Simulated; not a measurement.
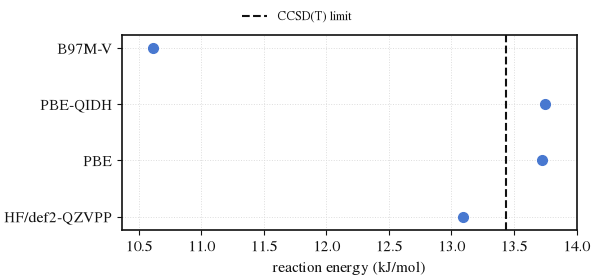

Electronic reaction energy of C₂H₆SSi (SC1C[SiH2]1) + CH₅N (CN) → C₃H₉NSi (CNC1C[SiH2]1) + H₂S (S) (SMILES in brackets) at several levels (functionals in def2-TZVPP unless a basis is named), isolated molecules at PBE0-D4 triple-zeta geometries, minima by their frequencies, no zero-point or thermal terms. The line is frozen-core CCSD(T) at the basis limit (MP2 extrapolated from triple and quadruple zeta, plus CCSD(T) less MP2 in a smaller set). PBE-QIDH holds a correlation term that converges slowly with the basis, so part of the distance to the limit is basis error. No dispersion term is added to PBE-QIDH and PBE. The limit lies 4.3 kJ/mol from CCSD(T)/def2-TZVPP, so the line itself is uncertain by a part of that.

**What do zero-point energy and temperature add?**

Zero-point change −8.5 kJ/mol; at 298.15 K and 1 bar the CCSD(T) limit plus thermal terms gives an enthalpy of reaction of 6.0 and a free energy of 11.3 kJ/mol (harmonic PBE0-D4 modes, ideal gas).

**What range do the values span, the line included?**

From 10.6 kJ/mol (B97M-V) to 13.8 kJ/mol (PBE-QIDH).

Caveats: one conformer of each flexible molecule.
